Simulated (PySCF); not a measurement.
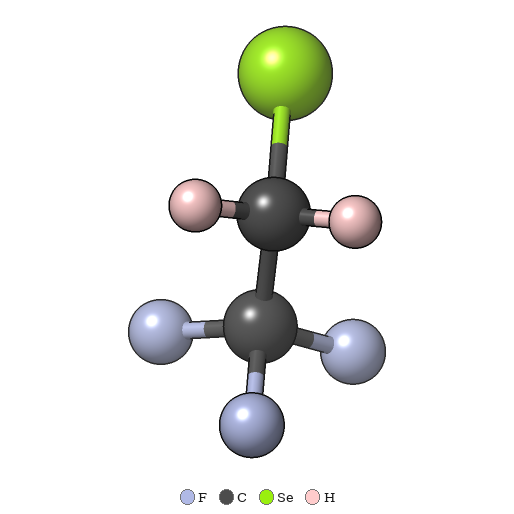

State: charge −1, singlet. The geometry was computed by an optimisation with GFN2-xTB. No frequency run is at hand to confirm it as a minimum. Properties computed with PBE0/def2-SVPD, gas phase (PySCF 2.14.0).

Computed properties:

The species is C2H2F3Se(-) (`FC(F)(F)C[Se-]`).
- HOMO energy (Kohn–Sham orbital): −0.40 eV
- mean static polarisability: 78.0 bohr³

The geometry is semi-empirical. Around Se such bond lengths and angles can be off by a tenth of an ångström or more and by several degrees, and values that hang on the shape move with them.

Timing: the TDDFT PBE0/def2-SVPD run behind this (8 atoms in its input) took 61 s of wall time on one thread (processor not recorded).
